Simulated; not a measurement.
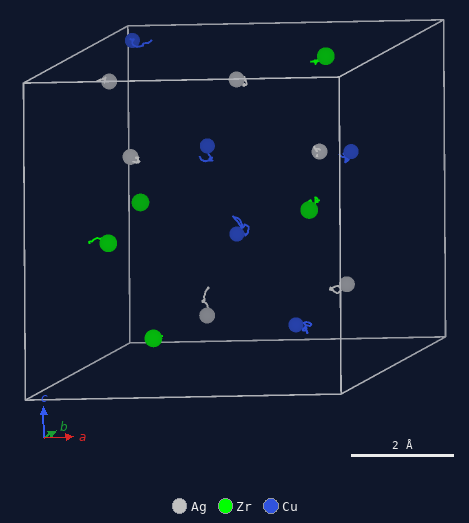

First-principles dynamics of an amorphous cell of composition Zr$_{5}$Cu$_{5}$Ag$_{6}$ (16 atoms in the cell), 366 fs long. It starts from the last geometry of an earlier run, with fresh velocities. Lines trace each atom's path, in the colour of its element; spheres stand at the starting positions. Seen slightly off an axis in the simulation cell.

Computed with an electronic-structure code, DFT PBE, scalar-relativistic, plane waves, PAW. Run with plane-wave cutoff 420 eV; k-point mesh 1 × 1 × 1; Fermi-Dirac smearing 0.05 eV; volume 0.96 times that of the reference cell; set temperature 300 K; time step 3 fs.

> What do the traces tell about the motion?

Root-mean-square distances from the starting positions over the second half, with the common drift of all atoms taken out: Cu 0.32 Å, Ag 0.31 Å, Zr 0.22 Å. That is small against the typical shortest distance between atoms in the first frame, about 2.6 Å: the atoms vibrate about their sites and the arrangement holds. The mean temperature in the second half is 306 K (standard deviation 52 K). The potential energy in the second half lies on average 105 meV per atom below the first frame. The first frame is far from relaxed (forces up to 2.4 eV/Å), so much of the motion is the structure settling. The mean pressure there is 4.3 GPa.

Limits of the set-up: the k-point mesh may be coarse for a cell with partly filled bands; the periodic images lie only 6.4 Å apart, so the values are limited by the cell's size.

The run took 4.1 min on 2 threads of Arm Neoverse V2, with other jobs on the host, peak memory 0.6 GiB.
